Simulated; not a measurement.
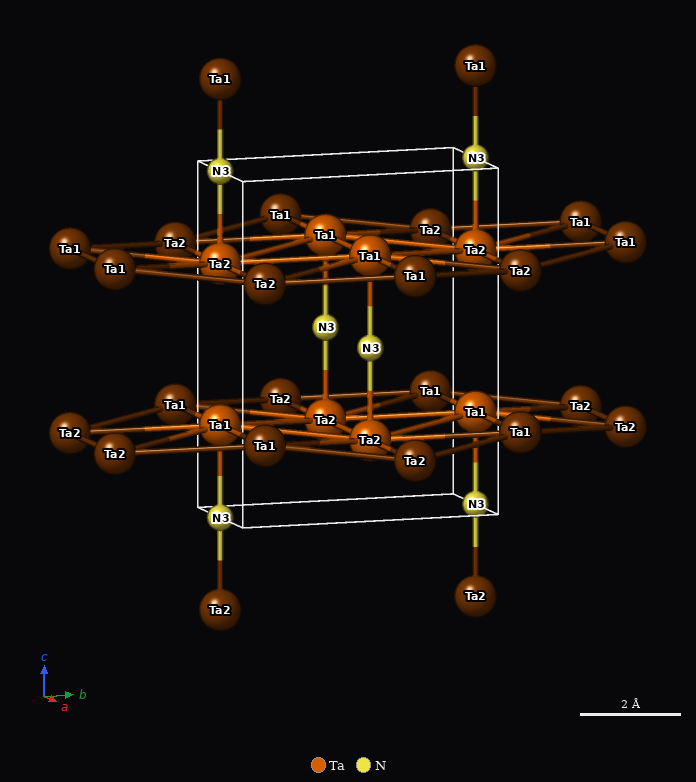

Figure 1. The structure (ball-and-stick view of the cell 2 times as large as that of the calculation, set on its symmetry axes, seen slightly off an axis; neighbours outside the cell are drawn fainter; atoms are numbered from 1 in the order of the input).

# Single-point calculation, with input and output: Ta2N

- system: Ta2N (3 atoms in the cell)
- method: DFT PBE, scalar-relativistic, plane waves, PAW, spin-polarised

The structure was made by a generator, so it may or may not be a known phase. Figures and captions count atoms from 1; the log counts them from 0 in places.

**Input**
```yaml
crystal:
  lattice:
    - [-1.4011186744, 2.708752437, 3.5219901518]
    - [1.4011186744, -2.708752437, 3.5219901518]
    - [1.4011186744, 2.708752437, -3.5219901518]
  atoms:
    - { symbol: Ta, position: [0.2663641446, 0.7663641446, 0.5], spin: 1.0 }
    - { symbol: Ta, position: [0.7336358554, 0.2336358554, 0.5], spin: 1.0 }
    - { symbol: "N", position: [0.0, 0.5, 0.5] }
basis:
  ecutwfc: 420
kpoints:
  mp_grid: { grid: [8, 8, 8] }
hamiltonian:
  xc: pbe
scf:
  occupations: { method: gaussian, width: 0.1 }
  lower_state_search: "off"
output:
  forces: true
  stress: true
  eigenvalues: true
  populations: true
magnetization:
  spin_polarized: true
```

Run on 1 thread of Intel Xeon @ 2.50GHz (Skylake/Cascade Lake), 32 GiB of memory available, shared host.

Run as:
```bash
dft run input.yaml --threads 1 --pin off --max-ram 2560MiB --backend cpu --events-out ev --progress --plain --runs-dir out
```

**Output**
```
Engine: dft, x86_64-unknown-linux-gnu
Pseudopotentials: kind: paw
Pseudopotential: Ta, paw, valence charge 13, recommended cutoff 420 eV (normal), Ta.paw
Pseudopotential: N, paw, valence charge 5, recommended cutoff 420 eV (normal), N.paw
Functional definition: PBE
  parameter kappa = 0.804
  parameter beta = 0.06672455060314922
  exchange = pbe_x(kappa = kappa, mu = beta*pi^2/3)
  correlation = pbe_c(beta = beta)
Crystal: 3 atoms, lattice volume = 53.468 Å³
Basis set: ecut = 420 eV, 1047 PW (Γ), exchange–correlation on 64×64×64 points (8 copies of the dense FFT grid, shifted against one another)
Bands: 21, of which v1, the nominal top of the filled ones, is band 16 counted from 1 (15 counted from 0)
Symmetry: 8 space group operations
Space group: Immm (ITA 71), of the structure as read, at distance tolerance 3.8e-5 Å
Magnetic group: BNS 71.533 (UNI 631), of the structure as read, at distance tolerance 3.8e-5 Å
k-points: 95 of 512
Non-local potential: Ta, projectors of the file, l = 0: 3, l = 1: 2, l = 2: 2, l = 3: 1
Non-local potential: N, projectors of the file, l = 0: 2, l = 1: 2, l = 2: 1
PAW form: soft (Blöchl's): semilocal exchange-correlation on the pseudo side does not see the compensation charge
PAW one-centre angular grid: Ta, 590 points (default); XC on 64 Gauss nodes
PAW one-centre angular grid: N, 110 points (default); XC on 64 Gauss nodes
Initial density: superposition of atomic densities (chi_scale 0.1, normalization cell, long waves kept (reshape's long-wave potential 0.01 eV rms))
Starting moments: Σ|m| = 2 μB on 2 of 3 sites
Initial wavefunctions: pseudopotential atomic-orbital guess
Functional: x = pbe(κ = 0.804, μ = 0.2195149727645171), c = pbe(β = 0.06672455060314922)
SCF iter   1: F=—  HF=-20246.507995 eV  |F-HF|=—  |Δ(HF+E_count)|=         —  Δρ=4.77e-2 (↑4.29e-2 ↓4.77e-2)  dr2=2.24e0  dr2_m=5.31e-1  M=0.496 μB ∫|m|=0.576 μB  β_m=0.30  ethr=3.10e-3  ⟨swp⟩=5.3  Hψ=18146  notcnv=0
preconditioner: auto → Kerker (q_TF=auto, 2.491 Å⁻¹)  [metal: Δε(μ)=0.007 eV  Ē_g=6.460 eV  σ=0.100 eV  W_gap=0.04  n_scr=12 (ndim 8)  ℏωp=19.7 eV  f_vac=0.000  D(μ)=2.65/eV (n_scr^D=24)]
spin=Collinear: Kerker preconditioning applied to the charge; magnetization (m = ρ↑ − ρ↓) channel mixes plain (no charge-response kernel on spin).
SCF iter   2: F=—  HF=-20246.356833 eV  |F-HF|=—  |Δ(HF+E_count)|=   1.51e-1  Δρ=3.39e-2 (↑3.13e-2 ↓3.39e-2)  dr2=1.22e0  dr2_m=2.73e-1  M=0.463 μB ∫|m|=0.535 μB  β_m=0.30  ethr=3.10e-3  ⟨swp⟩=1.0  Hψ=5514  notcnv=0  defer=3
SCF iter   3: F=—  HF=-20246.120326 eV  |F-HF|=—  |Δ(HF+E_count)|=   2.37e-1  Δρ=1.76e-2 (↑1.76e-2 ↓1.72e-2)  dr2=9.57e-2  dr2_m=1.29e-1  M=0.518 μB ∫|m|=0.573 μB  β_m=0.30  ethr=3.10e-3  ⟨swp⟩=2.1  Hψ=5638  notcnv=0  defer=6
SCF iter   4: F=—  HF=-20246.126557 eV  |F-HF|=—  |Δ(HF+E_count)|=   6.23e-3  Δρ=1.25e-2 (↑1.25e-2 ↓1.25e-2)  dr2=2.55e-2  dr2_m=7.03e-2  M=0.465 μB ∫|m|=0.516 μB  β_m=0.30  ethr=3.09e-4  ⟨swp⟩=1.6  Hψ=5837  notcnv=0  defer=101
SCF iter   5: F=—  HF=-20246.137732 eV  |F-HF|=—  |Δ(HF+E_count)|=   1.12e-2  Δρ=9.36e-3 (↑9.36e-3 ↓9.09e-3)  dr2=9.32e-3  dr2_m=3.90e-2  M=0.417 μB ∫|m|=0.463 μB  β_m=0.30  ethr=8.23e-5  ⟨swp⟩=2.1  Hψ=5257  notcnv=0  defer=101
SCF iter   6: F=—  HF=-20246.144750 eV  |F-HF|=—  |Δ(HF+E_count)|=   7.02e-3  Δρ=6.87e-3 (↑6.80e-3 ↓6.87e-3)  dr2=9.64e-4  dr2_m=2.26e-2  M=0.367 μB ∫|m|=0.410 μB  β_m=0.30  ethr=3.01e-5  ⟨swp⟩=2.4  Hψ=6563  notcnv=0  defer=101
SCF iter   7: F=—  HF=-20246.149456 eV  |F-HF|=—  |Δ(HF+E_count)|=   4.71e-3  Δρ=5.31e-3 (↑5.31e-3 ↓5.14e-3)  dr2=6.42e-4  dr2_m=1.32e-2  M=0.329 μB ∫|m|=0.368 μB  β_m=0.30  ethr=3.11e-6  ⟨swp⟩=2.8  Hψ=6796  notcnv=0  defer=101
Mixer restart at iter 7: flushing history
spin-set hold released at iteration 7 (site moments contracting): the magnetisation degrees of freedom join the quasi-Newton model from the next iteration; the mixer history was flushed
SCF iter   8: F=—  HF=-20246.152395 eV  |F-HF|=—  |Δ(HF+E_count)|=   2.94e-3  Δρ=4.09e-3 (↑4.09e-3 ↓4.03e-3)  dr2=2.55e-4  dr2_m=8.02e-3  M=0.294 μB ∫|m|=0.329 μB  β_m=0.65  ethr=2.07e-6  ⟨swp⟩=1.5  Hψ=4318  notcnv=0  defer=101
SCF iter   9: F=—  HF=-20246.159048 eV  |F-HF|=—  |Δ(HF+E_count)|=   6.65e-3  Δρ=1.05e-3 (↑1.05e-3 ↓8.20e-4)  dr2=1.88e-4  dr2_m=3.96e-4  M=0.145 μB ∫|m|=0.165 μB  β_m=0.79  ethr=8.23e-7  ⟨swp⟩=2.5  Hψ=7024  notcnv=0  defer=101
SCF iter  10: F=—  HF=-20246.159976 eV  |F-HF|=—  |Δ(HF+E_count)|=   9.29e-4  Δρ=7.04e-4 (↑5.49e-4 ↓7.04e-4)  dr2=8.18e-5  dr2_m=1.81e-4  M=0.099 μB ∫|m|=0.112 μB  β_m=0.90  ethr=6.06e-7  ⟨swp⟩=2.8  Hψ=6881  notcnv=0  defer=101
SCF iter  11: F=—  HF=-20246.160771 eV  |F-HF|=—  |Δ(HF+E_count)|=   7.95e-4  Δρ=1.26e-4 (↑1.26e-4 ↓1.05e-4)  dr2=4.10e-6  dr2_m=5.77e-6  M=0.015 μB ∫|m|=0.018 μB  β_m=0.95  ethr=2.64e-7  ⟨swp⟩=2.6  Hψ=7157  notcnv=0  defer=106
SCF iter  12: F=—  HF=-20246.160888 eV  |F-HF|=—  |Δ(HF+E_count)|=   1.17e-4  Δρ=3.06e-5 (↑2.26e-5 ↓3.06e-5)  dr2=1.65e-7  dr2_m=3.07e-7  M=0.001 μB ∫|m|=0.002 μB  β_m=0.97  ethr=1.32e-8  ⟨swp⟩=2.9  Hψ=8075  notcnv=0  defer=106
iter 13 did not close the SCF: its close was put off for a magnetic moment that had not settled (scf_convergence_deferred on its scf_iter line)
SCF iter  13: F=-20246.160889 eV  HF=-20246.160889 eV  |F-HF|=5.57e-8  |Δ(HF+E_count)|=   1.24e-6  Δρ=6.58e-6 (↑6.25e-6 ↓6.58e-6)  dr2=9.48e-9  dr2_m=1.82e-8  M=-0.000 μB ∫|m|=0.001 μB  β_m=0.99  ethr=3.23e-10  ⟨swp⟩=8.3  Hψ=17734  notcnv=0
iter 14 did not close the SCF: its close was put off for a magnetic moment that had not settled (scf_convergence_deferred on its scf_iter line)
SCF iter  14: F=-20246.160889 eV  HF=-20246.160889 eV  |F-HF|=7.97e-9  |Δ(HF+E_count)|=   1.20e-7  Δρ=2.44e-6 (↑2.44e-6 ↓2.13e-6)  dr2=7.86e-10  dr2_m=2.44e-9  M=-0.000 μB ∫|m|=0.000 μB  β_m=0.99  ethr=3.06e-11  ⟨swp⟩=1.9  Hψ=14113  notcnv=0
iter 15 did not close the SCF: its close was put off for a magnetic moment that had not settled (scf_convergence_deferred on its scf_iter line)
SCF iter  15: F=-20246.160889 eV  HF=-20246.160889 eV  |F-HF|=1.10e-9  |Δ(HF+E_count)|=   1.99e-8  Δρ=8.55e-7 (↑8.05e-7 ↓8.55e-7)  dr2=3.44e-11  dr2_m=3.29e-10  M=-0.000 μB ∫|m|=0.000 μB  β_m=1.00  ethr=2.54e-12  ⟨swp⟩=1.0  Hψ=12658  notcnv=0
SCF iter  16: F=-20246.160889 eV  HF=-20246.160889 eV  |F-HF|=5.09e-11  |Δ(HF+E_count)|=   2.71e-9  Δρ=2.36e-7 (↑2.24e-7 ↓2.36e-7)  dr2=2.08e-11  dr2_m=2.26e-11  M=-0.000 μB ∫|m|=0.000 μB  ethr=1.00e-12  ⟨swp⟩=1.0  Hψ=11719  notcnv=0
WARN: the starting moments were not kept: the SCF closed with an absolute magnetisation of 2.4e-5 μB, where they sum to 2 μB in size (2 sites). That is at most 0.1 of that sum. Measured as dr2_m measures the in/out step, that magnetisation stands 5.4e-11 eV from none, at or under the dr2_threshold of 1.0e-7 eV: it is no larger than a step whose dr2_m would equal this threshold. The system may hold no moment; this SCF shows only that its start led to no more than that. To try another start: raise the starting moments (crystal.atoms[].spin, magnetization.per_species, magnetization.initial_magnetization, or on a non-collinear deck that types none of these the spinor_matrix: blocks that start its atoms; where the total moment is fixed, keep their sum and leave initial_magnetization as it is; typed ones take the place of any that the run laid by itself, positive ones on a crystal's lanthanoids without a Hubbard term where scf.initial_density.shell_occupations: [] is typed) or, if the notice of its spin-set hold's release reads "site moments contracting" or "site moments show no strong build", lengthen the hold (scf.mixing.spin_hold: { on: { confirm: 4 } }). Each may lead to a state that holds a moment. A second SCF, from the converged charge density, with the starting moments and any scf.initial_density.shell_occupations laid on it anew, would have followed, and was not run: the deck does not ask for one (magnetization.retry_lost_moments is false, the default). To let it run, set magnetization.retry_lost_moments: true and run the deck again, where that key's refused combinations let it; where memory then withholds it, that run's warning says so.
SCF 1 converged in 16 iterations: F = -20246.160889 eV  dr2 = 2.08e-11
  greatest PAW one-centre occupation: 1.000 electrons in one spin orbital (limit 2), on the Ta atom at site 1 (counted from 0), in its partial waves of l = 0
```

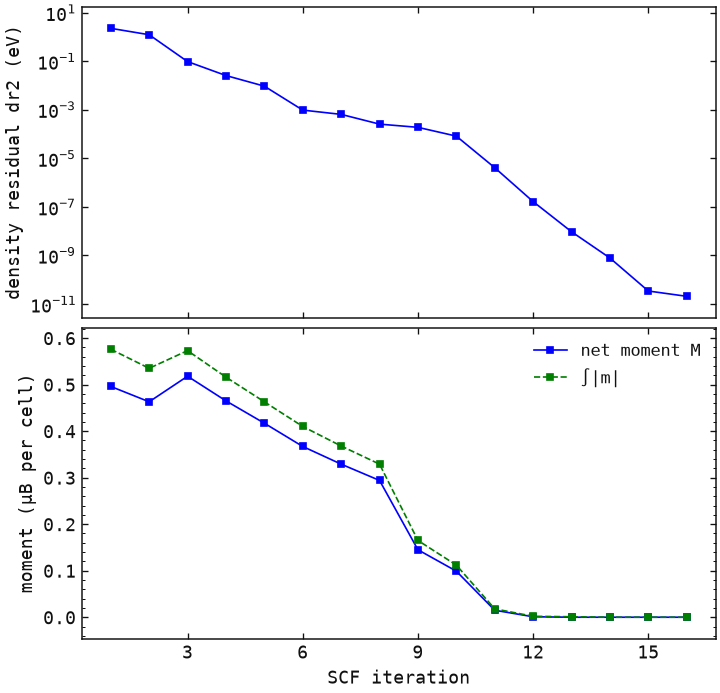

Figure 2. Convergence of the self-consistent field: density residual dr2 and magnetic moment against the SCF iteration. The residual falls at every step. The net moment goes from 0.5 to 0.0 μB per cell, and ∫|m| falls to zero.

```
SCF converged after 16 iterations
Magnetization: -0.0000 μB (15.5000 up, 15.5000 down)
Absolute magnetization: 0.0000 μB (∫|ρ↑−ρ↓|, with the PAW one-centre terms)
Spin contamination: 0.0000 ħ² per cell (⟨S²⟩ above its minimum at these occupations)
Per-site moments (μB) at R_I (Å): [(-1.83547218477448e-6, 0.7739588126109108), (-1.8354721848029582e-6, 0.7739588126109108), (-1.7718646621408788e-6, 0.7739588126109108)]
Free energy (F): -20246.160889 eV
Harris-Foulkes:  -20246.160889 eV  (|F-HF|=5.09e-11)
Internal energy: -20246.142326 eV  (E = F + TS)
E sigma→0 (E₀):  -20246.151607 eV
Entropy (-TS):   -0.018563 eV (-6.188 meV/atom)
Fermi energy:    13.510753 eV
--- Per-component energies (eV) ---
  E_band       = -329.779133
  E_kinetic    = 855.976857
  E_local      = -1741.327954  (includes V_loc(G=0)·N_el)
  E_nonlocal   = 78.460411
  E_hartree    = 600.553349
  E_xc         = -493.150001
  E_vxc        = -479.298722  (∫ρ·V_xc dr)
  E_paw        = -16920.444711  (= ΣΔE_a)
  E_vpaw       = -244.696787  (= ΣTr[D̂ρ^β])
  E_aug_tail   = 0.000398  (compensation charges beyond the density's cutoff)
  E_ewald      = -2626.210674
  E_smearing   = -0.018563  (= −TS)
  E_closure    = 0.000000  (closes the sum)
  Σ components = -20246.160889   (vs F -20246.160889, Δ=0.00e0)
--- Forces (eV/Å), atoms counted from 1 ---
  atom   1  Ta     0.00000000     0.00000000    -0.00130122
  atom   2  Ta     0.00000000    -0.00000000     0.00130122
  atom   3  N      0.00000000     0.00000000     0.00000000
  max |Σ_I F_I| component: 2.17e-19 eV/Å
--- Stress (GPa, compression-positive) ---
        2.904514      -0.000000       0.000000
       -0.000000      -1.394715       0.000000
        0.000000       0.000000       0.797987
  P = ⅓ Tr σ = 0.7693 GPa (7.693 kbar)
--- Band table (eV; the first three rows and the last of 190) ---
  k-point 0 ↑: bands = ["-54.3217", "-54.2753", "-21.2245", "-21.1440", "-21.1220", "-20.5021", "-20.2705", "-20.1714", "-0.9367", "7.9209", "8.2064", "8.9287", "10.4963", "12.0972", "12.9934", "13.2642", "15.4627", "15.7164", "16.5820", "17.6077", "17.7477"]
  k-point 1 ↑: bands = ["-54.3093", "-54.2691", "-21.2150", "-21.1262", "-21.0619", "-20.5381", "-20.4047", "-20.3214", "-0.8019", "8.1057", "8.8013", "8.9732", "11.2368", "11.3978", "13.2000", "13.6551", "14.5752", "15.0026", "16.4570", "16.5439", "17.1090"]
  k-point 2 ↑: bands = ["-54.2794", "-54.2541", "-21.1918", "-21.0781", "-20.9522", "-20.7502", "-20.6840", "-20.5436", "-0.4646", "8.6860", "9.0829", "9.4301", "10.7420", "12.6203", "12.9923", "13.2519", "14.2231", "14.7438", "15.7706", "16.5240", "16.6311"]
  k-point 94 ↓: bands = ["-54.3172", "-54.2796", "-21.3153", "-21.1406", "-21.0692", "-20.4904", "-20.2817", "-20.1611", "-0.6026", "8.0046", "9.2198", "9.7331", "9.8666", "11.7995", "12.3807", "13.2088", "13.3770", "15.2251", "15.6306", "17.1966", "18.4935"]
--- Löwdin populations: 3 sites ---
  site symbol       q [e]    m [muB]
     0     Ta     12.6700    -0.0000
     1     Ta     12.6700    -0.0000
     2      N      5.4814    -0.0000
  spilling = 0.005759 (of n_electrons = 31.000000)
```

**File populations.tsv**
```
# site	symbol	l	j	q_up	q_dn
# orbitals = lowdin
# n_electrons = 31.000000
# spilling = 0.005759
0	Ta	0_5S	-	0.979457	0.979457
0	Ta	0_6S	-	0.444585	0.444587
0	Ta	1_5P	-	2.981005	2.981005
0	Ta	2_5D	-	1.929968	1.929975
1	Ta	0_5S	-	0.979457	0.979457
1	Ta	0_6S	-	0.444585	0.444587
1	Ta	1_5P	-	2.981005	2.981005
1	Ta	2_5D	-	1.929968	1.929975
2	N	0_2S	-	0.787303	0.787304
2	N	1_2P	-	1.953387	1.953389
```

**Results in brief**

- outcome: converged
- space group (tolerance 0.01 Å): Immm (71)
- electrons treated: 31
- free energy: −20246.1609 eV
- Fermi energy: 13.511 eV
- gap on the k-point mesh: none (metallic)
- net moment of the cell: 0.00 μB
- integrated absolute moment: 0.00 μB
- pressure: 0.77 GPa
- largest force (length of the vector): 0.001 eV/Å
- wall time: 24 s
- peak memory: 0.49 GiB

**Notes**

Warnings of the run: some starting moments were not kept. Spin–orbit coupling is left out, which matters for Ta.
